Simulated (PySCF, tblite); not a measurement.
**C₆H₁₃GeNO: infrared bands, NMR shifts and electronic excitations in gas and solvents**

Aim: compute the infrared bands, NMR shifts and electronic excitations of C₆H₁₃GeNO (`O=C[NH][GeH]1[CH2]CCC[CH2]1`), and see what a dielectric continuum does where one was used.

Computed with tblite 0.8.0 and PySCF 2.14.0, with density-fitted response routines of our own, on a single molecule, in the gas phase or a continuum. Atoms are numbered from 0 throughout.

## (1) The starting structure

22 atoms, charge 0, multiplicity 1; geometry from: force field or distance geometry start.

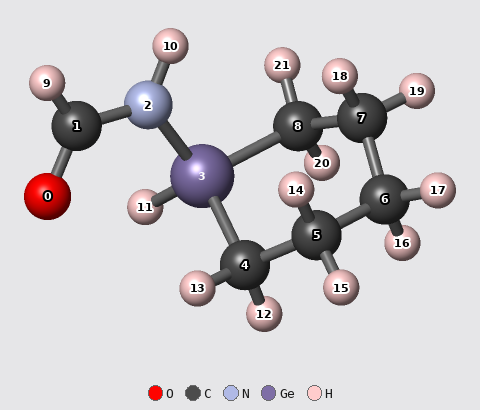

As it starts; oxygen red, carbon dark grey, nitrogen light blue, germanium purple, hydrogen pink, atoms numbered.

## (2) Relaxing the molecule with GFN2-xTB

The job: settings as JSON, then the geometry in Å.

```
{"job": {"kind": "relax", "xc": "GFN2-xTB", "basis": "xTB"}, "charge": 0, "multiplicity": 1}
O     -2.799900    -1.909800     1.417200
C     -3.060400    -0.729100     1.023000
N     -2.198700    -0.083400     0.091200
Ge    -0.686900    -0.898200    -0.622900
C      0.605900    -1.212200     0.809700
C      1.229900     0.118700     1.224100
C      1.926500     0.853900     0.056100
C      0.932900     1.425000    -0.961300
C      0.245100     0.326500    -1.790800
H     -3.926500    -0.218000     1.426800
H     -2.443100     0.887600    -0.223700
H     -1.069200    -2.222800    -1.340900
H      1.389500    -1.898200     0.440400
H      0.102200    -1.683300     1.665800
H      0.455000     0.782900     1.681100
H      1.989600    -0.087600     2.025200
H      2.650200     0.176100    -0.441000
H      2.506300     1.693400     0.481300
H      0.160300     2.040500    -0.440900
H      1.481300     2.091700    -1.655500
H      0.992700    -0.224500    -2.377400
H     -0.493100     0.790200    -2.488300
```

Run with:

```console
> OMP_NUM_THREADS=1 python probes_run.py task.json out
```

This one command runs all jobs of the session in turn.

What it wrote:

```text
step      E/eV     max force
  0    -772.30489    4.325
  1    -772.58361    4.334
  2    -772.71071    0.999
  3    -772.75095    0.670
  4    -772.79186    0.462
  5    -772.80639    0.468
  6    -772.82763    0.244
  7    -772.83671    0.339
  8    -772.84725    0.343
  9    -772.85281    0.220
 10    -772.85635    0.158
 11    -772.85905    0.171
 12    -772.86314    0.215
 13    -772.86816    0.250
 14    -772.87338    0.205
 15    -772.87776    0.162
 16    -772.88115    0.152
 17    -772.88339    0.133
 18    -772.88482    0.090
 19    -772.88583    0.092
 20    -772.88671    0.081
 21    -772.88764    0.077
 22    -772.88861    0.090
 23    -772.88939    0.069
 24    -772.88984    0.037
 25    -772.89010    0.032
 26    -772.89032    0.043
 27    -772.89053    0.049
 28    -772.89071    0.033
 29    -772.89084    0.027
 30    -772.89096    0.028
 31    -772.89108    0.043
 32    -772.89119    0.041
 33    -772.89128    0.022
 34    -772.89134    0.016
 35    -772.89139    0.018
 36    -772.89145    0.024
 37    -772.89151    0.019
 38    -772.89157    0.018
 39    -772.89163    0.018
 40    -772.89172    0.033
 41    -772.89182    0.038
 42    -772.89193    0.025
 43    -772.89200    0.016
 44    -772.89205    0.018
 45    -772.89209    0.028
 46    -772.89215    0.027
 47    -772.89219    0.017
 48    -772.89221    0.009
```

Relaxation path: (not every step is listed)

```
step  energy from step 0 (eV)  largest force (eV/Å)
   0                   0.0000                4.3253
   1                  -0.2787                4.3337
   2                  -0.4058                0.9991
   3                  -0.4461                0.6701
   4                  -0.4870                0.4617
   5                  -0.5015                0.4685
   6                  -0.5227                0.2443
   7                  -0.5318                0.3388
   8                  -0.5424                0.3427
  11                  -0.5542                0.1711
  14                  -0.5685                0.2047
  17                  -0.5785                0.1332
  20                  -0.5818                0.0811
  23                  -0.5845                0.0688
  26                  -0.5854                0.0426
  29                  -0.5860                0.0272
  32                  -0.5863                0.0408
  35                  -0.5865                0.0178
  38                  -0.5867                0.0181
  41                  -0.5869                0.0382
  43                  -0.5871                0.0162
  44                  -0.5872                0.0177
  45                  -0.5872                0.0280
  46                  -0.5873                0.0275
  47                  -0.5873                0.0168
  48                  -0.5873                0.0092
```

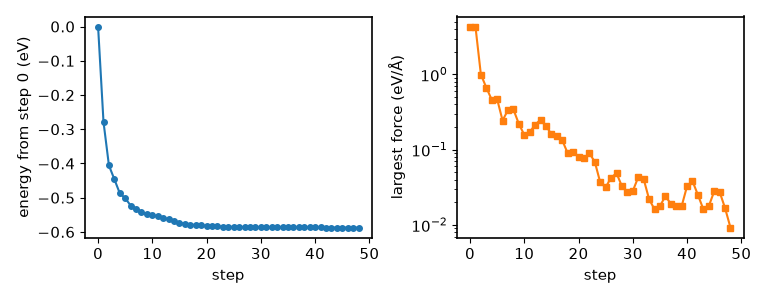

Energy and force, step by step.

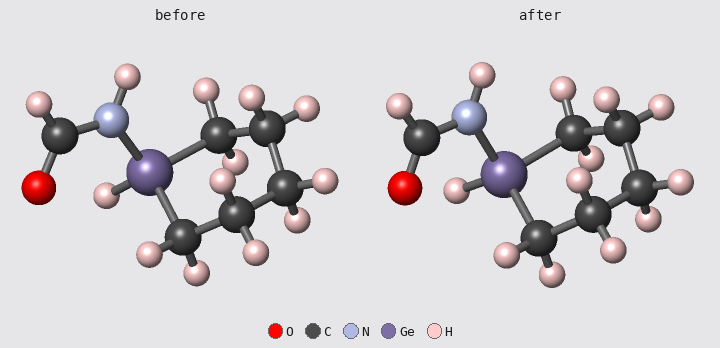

Before and after, at one scale.

Close pairs (by a distance rule), those that changed most:

```
   bond  before (Å)  after (Å)  change (Å)
  C1–N2       1.424      1.334      -0.090
  O0–C1       1.272      1.211      -0.060
 Ge3–C8       1.932      1.987      +0.055
Ge3–H11       1.554      1.512      -0.042
 N2–H10       1.050      1.007      -0.042
 C5–H15       1.123      1.094      -0.029
 Ge3–C4       1.955      1.982      +0.027
 C8–H21       1.116      1.091      -0.026
```

The next job starts from the end point, and lists it.

## (3) Infrared spectrum with GFN2-xTB

The job: settings as JSON, then the geometry in Å.

```
{"job": {"kind": "ir", "xc": "GFN2-xTB", "basis": "xTB"}, "charge": 0, "multiplicity": 1}
O     -2.583749    -1.862269     1.235723
C     -2.911228    -0.739604     0.920248
N     -2.192055    -0.031172     0.048212
Ge    -0.689356    -0.964435    -0.591989
C      0.608474    -1.220424     0.884300
C      1.233829     0.125685     1.244513
C      1.897905     0.821668     0.054888
C      0.902618     1.410348    -0.945892
C      0.202975     0.345709    -1.789319
H     -3.809175    -0.245299     1.332202
H     -2.490043     0.898487    -0.200148
H     -1.251247    -2.188806    -1.278467
H      1.386830    -1.909009     0.553384
H      0.127011    -1.662090     1.754413
H      0.465577     0.785377     1.657600
H      1.982567    -0.030285     2.026642
H      2.550335     0.112597    -0.460609
H      2.522739     1.633683     0.435829
H      0.156902     1.993322    -0.397112
H      1.432229     2.101372    -1.608805
H      0.943519    -0.174158    -2.397279
H     -0.497068     0.818686    -2.479184
```

What it wrote:

```text
mode    cm-1     km/mol
  1      55.2      1.68
  2      87.7      6.37
  3     101.3      3.00
  4     147.6     21.72
  5     153.9      1.56
  6     207.1      2.76
  7     245.8      8.02
  8     296.6     64.72
  9     340.3      0.53
 10     356.3      5.66
 11     462.9     29.39
 12     473.7      9.10
 13     521.6     55.26
 14     549.2      0.39
 15     556.6     16.06
 16     625.7    119.67
 17     639.4    120.40
 18     712.9     44.33
 19     753.2     45.45
 20     771.9     59.83
 21     845.6      1.27
 22     891.7      2.39
 23     928.4     14.59
 24     936.0      6.01
 25     969.1      0.63
 26     996.3     18.20
 27    1048.7      0.28
 28    1077.1      0.91
 29    1121.7      0.15
 30    1127.5      0.83
 31    1158.2      0.43
 32    1183.0     11.63
 33    1209.2      3.64
 34    1243.8      0.55
 35    1274.0      0.15
 36    1282.5      6.17
 37    1311.1    129.60
 38    1344.2      0.79
 39    1354.8      2.88
 40    1356.1      3.64
 41    1368.2    171.18
 42    1447.2      3.90
 43    1463.6      1.57
 44    1484.8      1.50
 45    1488.4      0.68
 46    1500.7      1.22
 47    1718.3    450.97
 48    1912.9    435.12
 49    2780.2    198.61
 50    2934.6     46.85
 51    2942.3     42.66
 52    2950.7     16.58
 53    2956.2     12.02
 54    2962.2     54.71
 55    2964.4     12.55
 56    2970.5    127.43
 57    2974.7     86.10
 58    2982.0     61.97
 59    3002.7     21.99
 60    3446.4      0.48
```

Which atoms move in the most intense modes:

```
cm⁻¹  km/mol                                atoms
 626   119.7                             H11 60 %
 639   120.4                             H11 73 %
1311   129.6  H9 45 %, N2 31 %, H10 12 %, C1 10 %
1368   171.2   H9 42 %, C1 28 %, N2 16 %, O0 11 %
1718   451.0                     C1 63 %, O0 34 %
1913   435.1                             H11 98 %
2780   198.6                              H9 94 %
2970   127.4         H12 37 %, H17 23 %, H21 11 %
```

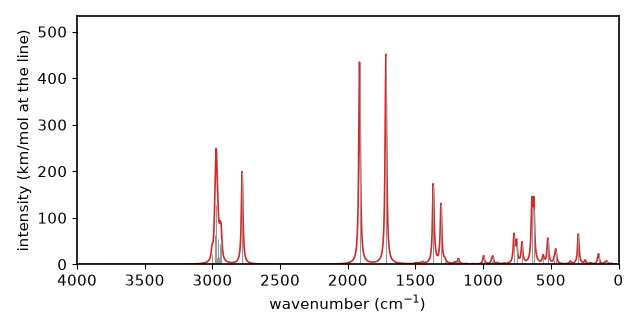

The infrared spectrum from these modes, unscaled. Lines are broadened to a width of 14 cm⁻¹ (Lorentzian).

## (4) Relaxing the molecule at PBE0-D3(BJ)/def2-SVP

The job: settings as JSON, then the geometry in Å.

```
{"job": {"xc": "PBE0", "basis": "def2-SVP", "d3": "d3bj", "grid": 1, "shake": 0.01, "kind": "geom"}, "charge": 0, "multiplicity": 1}
O     -2.563340    -1.887830     1.239900
C     -2.916910    -0.744130     0.918090
N     -2.212250    -0.033490     0.039560
Ge    -0.656130    -0.962180    -0.595520
C      0.605660    -1.227100     0.873750
C      1.229920     0.130500     1.242130
C      1.907480     0.819670     0.055130
C      0.918080     1.415800    -0.950940
C      0.201150     0.351110    -1.769970
H     -3.811870    -0.247730     1.342230
H     -2.498910     0.895570    -0.191320
H     -1.245440    -2.187890    -1.271770
H      1.358550    -1.898800     0.543790
H      0.110320    -1.659330     1.761420
H      0.461130     0.774610     1.657860
H      1.982040    -0.016230     2.034120
H      2.552270     0.123710    -0.462660
H      2.513480     1.639520     0.441650
H      0.154750     1.985490    -0.394820
H      1.407290     2.108270    -1.603890
H      0.927130    -0.173540    -2.406920
H     -0.489500     0.798340    -2.488330
```

What it wrote:

```text
step   0  E = -2442.28536301  max force = 0.033708
step   1  E = -2442.29237894  max force = 0.009662
step   2  E = -2442.29104948  max force = 0.019839
step   3  E = -2442.29250648  max force = 0.009027
step   4  E = -2442.29295447  max force = 0.002242
step   5  E = -2442.29311625  max force = 0.001047
step   6  E = -2442.29326869  max force = 0.001081
step   7  E = -2442.29333766  max force = 0.001443
step   8  E = -2442.29337143  max force = 0.000945
step   9  E = -2442.29338311  max force = 0.000253
optimisation converged
```

Run time: 5.3 min. Hardware: 1 thread of Arm Neoverse V1, shared host; peak memory 1 GiB.

Along the way: (the energy doesn't fall at every step)

```
step  energy from step 0 (eV)  largest force component (eV/Å)
   0                   0.0000                          1.7333
   1                  -0.1909                          0.4968
   2                  -0.1547                          1.0202
   3                  -0.1944                          0.4642
   4                  -0.2066                          0.1153
   5                  -0.2110                          0.0538
   6                  -0.2151                          0.0556
   7                  -0.2170                          0.0742
   8                  -0.2179                          0.0486
   9                  -0.2182                          0.0130
```

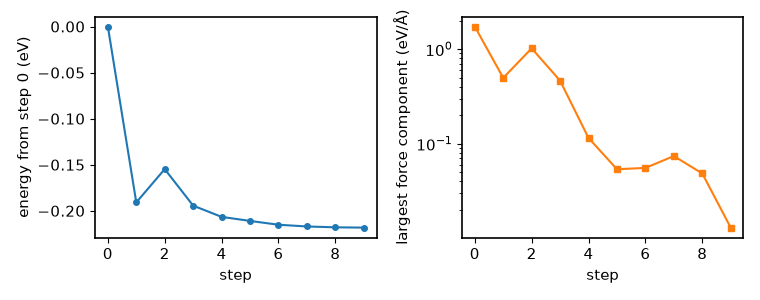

Energy and largest force along the relaxation.

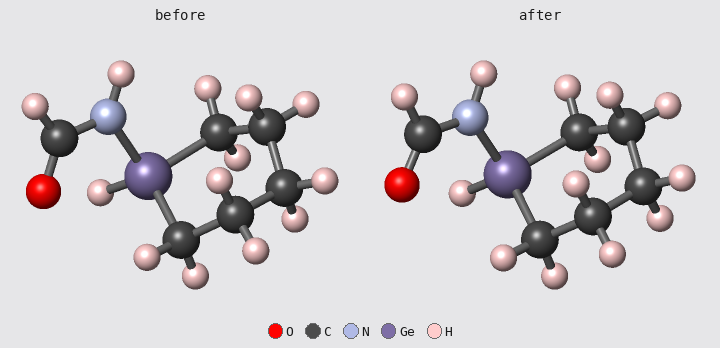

The geometry before (left) and after (right).

Distances of close pairs at the start and the end, largest changes first:

```
   bond  before (Å)  after (Å)  change (Å)
 C4–H12       1.062      1.104      +0.042
 N2–Ge3       1.920      1.881      -0.039
 C7–H19       1.070      1.104      +0.033
  O0–C1       1.240      1.213      -0.027
 C6–H16       1.081      1.106      +0.025
  C1–N2       1.332      1.353      +0.022
 C5–H14       1.086      1.105      +0.019
Ge3–H11       1.519      1.537      +0.018
```

The final coordinates are the input of the step that follows.

```
                         at the end point                value
  point group (found at 0.08 Å tolerance)                   C1
rotational constants (GHz, main isotopes)  1.965, 0.898, 0.801
                        dipole moment (D)                 3.75
```

## (5) Nuclear shieldings: PBE0/pcSseg-1

The job: settings as JSON, then the geometry in Å.

```
{"job": {"kind": "nmr", "xc": "PBE0", "basis": "pcSseg-1"}, "charge": 0, "multiplicity": 1}
O     -2.698691    -1.680060     1.519366
C     -2.911481    -0.591606     1.028070
N     -2.160519    -0.044914     0.043778
Ge    -0.678874    -0.976969    -0.645659
C      0.589063    -1.286476     0.797886
C      1.215705     0.039123     1.234476
C      1.870285     0.839996     0.106368
C      0.908871     1.392968    -0.948373
C      0.211219     0.325821    -1.798875
H     -3.762579     0.052793     1.362482
H     -2.435865     0.870118    -0.294966
H     -1.188815    -2.234805    -1.367432
H      1.363438    -1.978140     0.423169
H      0.073031    -1.789508     1.628357
H      0.443173     0.667121     1.714057
H      1.968697    -0.153170     2.017783
H      2.633679     0.213333    -0.391779
H      2.420387     1.685576     0.550734
H      0.150648     2.016255    -0.439492
H      1.462630     2.082441    -1.608652
H      0.953724    -0.223122    -2.403452
H     -0.495437     0.778753    -2.512728
```

Method: GIAO PBE0/pcSseg-1 NMR shielding, non-relativistic, gas phase.

What it wrote:

```text
coarse grid: 80936 points
cycle   1  E = -2442.3283988500  dE =  4.215e-01  |g| = 1.221e+00  |ddm| = 4.237e+00
cycle   2  E = -2441.7755210994  dE =  5.529e-01  |g| = 2.021e+00  |ddm| = 2.451e+00
cycle   3  E = -2442.4902531081  dE = -7.147e-01  |g| = 4.985e-01  |ddm| = 2.019e+00
cycle   4  E = -2442.5338125969  dE = -4.356e-02  |g| = 1.100e-01  |ddm| = 3.724e-01
cycle   5  E = -2442.5356239888  dE = -1.811e-03  |g| = 3.978e-02  |ddm| = 8.877e-02
cycle   6  E = -2442.5359200019  dE = -2.960e-04  |g| = 1.014e-02  |ddm| = 3.119e-02
cycle   7  E = -2442.5359385675  dE = -1.857e-05  |g| = 2.020e-03  |ddm| = 8.905e-03
cycle   8  E = -2442.5359394244  dE = -8.569e-07  |g| = 7.496e-04  |ddm| = 2.442e-03
final grid: 172328 points
cycle   9  E = -2442.5359478270  dE =  3.065e-08  |g| = 1.251e-03  |ddm| = 3.303e-03
cycle  10  E = -2442.5359470606  dE =  7.664e-07  |g| = 2.318e-03  |ddm| = 2.591e-03
cycle  11  E = -2442.5359481521  dE = -1.091e-06  |g| = 2.982e-04  |ddm| = 1.686e-03
cycle  12  E = -2442.5359481703  dE = -1.814e-08  |g| = 2.226e-05  |ddm| = 2.363e-04
cycle  13  E = -2442.5359481704  dE = -8.185e-11  |g| = 1.075e-05  |ddm| = 2.472e-05
converged SCF energy = -2442.5359481704

GIAO shielding tensors (ppm)
atom      isotropic    diamagn.    paramagn.     s11        s22        s33       span
  0 O     -109.327     402.639    -511.966   -394.571   -222.929    289.519    684.090
  1 C       17.288     243.079    -225.791    -74.172     34.505     91.531    165.704
  2 N      139.400     331.938    -192.538     35.074    148.597    234.529    199.456
  3 Ge    1371.257    2756.195   -1384.937   1273.525   1398.143   1442.105    168.581
  4 C      169.510     252.154     -82.644    159.530    168.958    180.042     20.513
  5 C      158.457     247.026     -88.569    151.359    154.981    169.030     17.672
  6 C      153.091     247.066     -93.975    148.965    154.879    155.429      6.464
  7 C      157.216     246.534     -89.318    150.726    154.827    166.095     15.369
  8 C      171.091     251.298     -80.206    160.391    174.136    178.747     18.356
  9 H       22.920      24.512      -1.592     18.834     21.891     28.036      9.203
 10 H       27.591      34.972      -7.381     22.408     28.200     32.166      9.758
 11 H       26.193      28.992      -2.799     19.257     21.327     37.995     18.738
 12 H       30.655      31.433      -0.778     26.352     28.234     37.380     11.029
 13 H       29.304      31.330      -2.026     23.745     27.504     36.663     12.918
 14 H       29.775      32.317      -2.542     26.075     28.748     34.501      8.425
 15 H       29.379      29.712      -0.333     23.310     27.667     37.160     13.850
 16 H       30.172      30.642      -0.470     26.507     28.317     35.691      9.184
 17 H       29.676      29.624       0.052     24.240     27.806     36.982     12.741
 18 H       29.936      32.172      -2.236     26.223     28.703     34.882      8.659
 19 H       29.298      29.326      -0.028     23.370     27.511     37.014     13.644
 20 H       30.539      30.964      -0.425     26.325     27.913     37.378     11.053
 21 H       30.323      30.769      -0.446     25.531     27.525     37.912     12.381
```

Run time: 67 s. Hardware: 1 thread of Arm Neoverse V1, shared host; peak memory 1.4 GiB.

The references, computed at this level on geometries of the same kind, shield at (ppm): ¹H TMS 31.27, ¹³C TMS 184.4, ¹⁵N NH3 265.7, ¹⁷O H2O 334.6, ⁷³Ge GeMe4 1330. Their shielding less the atom's gives the shift. The references are single molecules in the gas phase, so shifts against H2O, NH3, PH3, H3PO4 or CFCl3 are not on the usual liquid scales and can be off by tens of ppm. Atoms listed in one row are averaged.

```
   atoms                                                     environment  σ (ppm)  δ (ppm)
      C1                                           amide carbonyl carbon     17.3    167.1
      C6                                               sp3 CH2 in a ring    153.1     31.3
  C5, C7                                               sp3 CH2 in a ring    157.8     26.6
  C4, C8                                            sp3 CH2 bonded to Ge    170.3     14.1
      H9                            hydrogen on an amide carbonyl carbon    22.92     8.35
     H11  hydrogen on a germanium bonded to 2 C, N, in a 6-membered ring    26.19     5.07
     H10                              hydrogen on an amide-type nitrogen    27.59     3.68
H15, H19                                hydrogen on an sp3 CH2 in a ring    29.34     1.93
     H17                                hydrogen on an sp3 CH2 in a ring    29.68     1.59
H13, H21                             hydrogen on an sp3 CH2 bonded to Ge    29.81     1.45
H14, H18                                hydrogen on an sp3 CH2 in a ring    29.86     1.41
     H16                                hydrogen on an sp3 CH2 in a ring    30.17     1.10
H12, H20                             hydrogen on an sp3 CH2 bonded to Ge    30.60     0.67
      O0                                      amide-type carbonyl oxygen   -109.3    443.9
      N2                                             amide-type nitrogen    139.4    126.3
     Ge3             germanium bonded to 2 C, N, H, in a 6-membered ring     1371      -41
```

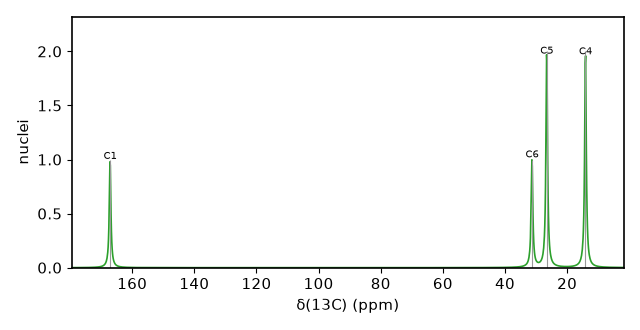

¹³C lines at the computed shifts, without couplings. Lines are broadened to a width of 0.61 ppm (Lorentzian).

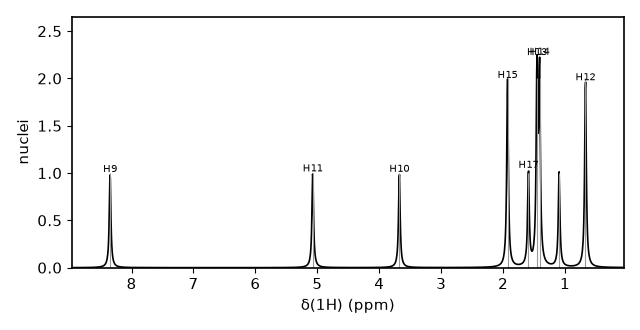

¹H lines at the computed shifts, without couplings. Lines are broadened to a width of 0.03 ppm (Lorentzian).

The run also stored atomic charges by several schemes (e):

```
 atoms  Mulliken    IAO  Hirshfeld  ESP fit
    O0     -0.45  -0.49      -0.28    -0.51
    C1      0.40   0.31       0.13     0.48
    N2     -0.71  -0.57      -0.21    -0.62
   Ge3      0.83   0.89       0.42     0.56
C4, C8     -0.48  -0.51      -0.15    -0.36
C5, C7     -0.23  -0.24      -0.07     0.16
    C6     -0.22  -0.25      -0.07    -0.21
```

Hirshfeld charges:

O0 -0.28; C1 0.13; N2 -0.21; Ge3 0.42; C4 -0.15; C5 -0.07; C6 -0.07; C7 -0.07; C8 -0.15; H9 0.04; H10 0.12; H11 -0.07; H12 0.04; H13 0.04; H14 0.03; H15 0.04; H16 0.03; H17 0.04; H18 0.03; H19 0.04; H20 0.04; H21 0.03

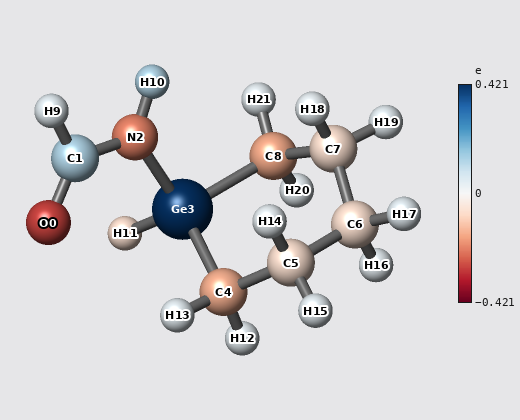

Hirshfeld charges, as colours on the atoms.

Mayer bond orders: O0–C1 1.87, C1–N2 1.20, N2–Ge3 0.65, Ge3–C4 0.97, C4–C5 1.02, C5–C6 1.03, C6–C7 1.04, C7–C8 1.01, C8–Ge3 0.96.

Ring of atoms Ge3, C4, C5, C6, C7, C8: NICS(0) -1.2, NICS(1) -1.5, NICS(1)zz 5.0 ppm (means of both faces). The ring holds saturated atoms, so no π current runs round it: these values come from its σ bonds, any local π bonds and neighbouring rings, and say nothing of aromaticity.

(Part 1 of 2 ends here.)
